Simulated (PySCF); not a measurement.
# CHP (methylidynephosphane) at CAM-B3LYP/cc-pVTZ

What is the energy change on altering one bond length of CHP (methylidynephosphane) at CAM-B3LYP/cc-pVTZ? The job is set up through a Python script.

Program for the calculation: PySCF 2.14.0.

3 further runs of the same task are left out: 3 set aside as unsound or not needed.

### Step 1. Starting point

The species is CHP (3 atoms), meant as a singlet with charge 0. SMILES: `C#P`. The shape is that of a GFN2-xTB optimisation.

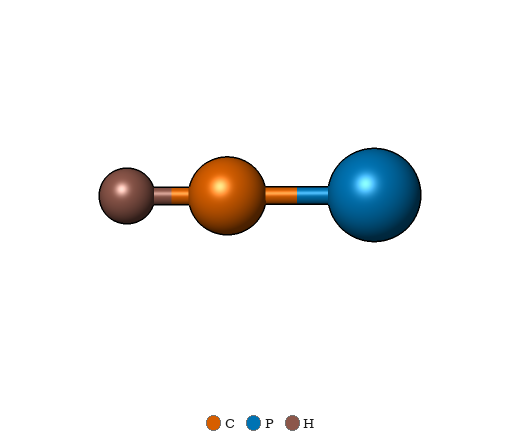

Viewed from a chosen angle; carbon orange, phosphorus blue, hydrogen brown.

### Step 2. A single-point energy at CAM-B3LYP/cc-pVTZ

run.py reads:

```python
# methylidynephosphane
from pyscf import gto, dft

system = gto.M(
    atom=[
    ('C', (-0.137100, 0.059840, -0.066440)),
    ('P', (1.149220, -0.512680, 0.574210)),
    ('H', (-1.012120, 0.452840, -0.507770)),
],
    verbose=3,
    max_memory=1860,
    spin=0,
    basis='cc-pvtz',
)

calc0 = dft.RKS(system)
calc0.xc = 'cam-b3lyp'
calc0.conv_tol = 1e-10
calc0.grids.level = 5
calc0.kernel()
if not calc0.converged:
    calc0 = calc0.newton().run(calc0.mo_coeff, calc0.mo_occ)

e_final = calc0.e_tot
print('Final energy', e_final)
```

Run with:

```sh
$ OMP_NUM_THREADS=1 python run.py
```

Standard output:

```text
converged SCF energy = -380.002143534586
Final energy -380.00214353458614
```

Run time: 9 s. Hardware: 1 thread of Arm Neoverse V1, shared host; peak memory 0.36 GiB.

### Step 3. The distorted shape at the same level

job.py reads:

```python
from pyscf import gto, dft

mol = gto.M(
    atom=[
    ('C', (-1.166173, 0.517863, -0.578968)),
    ('P', (1.149220, -0.512680, 0.574210)),
    ('H', (-2.041193, 0.910863, -1.020298)),
],
    spin=0,
    charge=0,
    max_memory=1860,
    basis='cc-pvtz',
    verbose=3,
)

calc0 = dft.RKS(mol)
calc0.xc = 'cam-b3lyp'
calc0.grids.level = 5
calc0.conv_tol = 1e-10
calc0.kernel()
if not calc0.converged:
    calc0 = calc0.newton().run(calc0.mo_coeff, calc0.mo_occ)

energy = calc0.e_tot
print('Final energy', energy)
```

Run with:

```sh
$ OMP_NUM_THREADS=1 python job.py
```

Standard output:

```text
converged SCF energy = -379.663638069826
Final energy -379.6636380698264
```

Run time: 14 s. Hardware: 1 thread of Arm Neoverse V1, shared host; peak memory 0.36 GiB.

### Step 4. Outcome

At CAM-B3LYP/cc-pVTZ:

| quantity | value |
| --- | --- |
| first shape: total energy | -380.00214 Eh |
| first shape: dipole moment | 0.35 D |
| first shape: HOMO energy | -9.34 eV |
| first shape: LUMO energy | -0.22 eV |
| first shape: HOMO–LUMO gap | 9.11 eV |
| distorted shape: total energy | -379.66364 Eh |
| distorted shape: dipole moment | 1.36 D |
| distorted shape: HOMO energy | -7.18 eV |
| distorted shape: LUMO energy | -3.26 eV |
| distorted shape: HOMO–LUMO gap | 3.92 eV |
| energy change with the C1–P2 bond stretched from 1.547 to 2.784 Å | 9.211 eV |

What this shows: One bond (distorted shape) is far stretched, which a spin-restricted single reference describes badly; a broken-symmetry solution may lie lower. With the C1–P2 bond stretched from 1.547 to 2.784 Å the energy rises by 9.21 eV (212 kcal/mol). The first shape isn't relaxed at this level, so the change isn't measured from a minimum. A restricted reference can't describe the breaking bond well at this length. Mulliken charges (first shape) run from -0.32 on C1 to +0.20 on H3. Mulliken charges (distorted shape) run from -0.21 on C1 to +0.18 on H3.
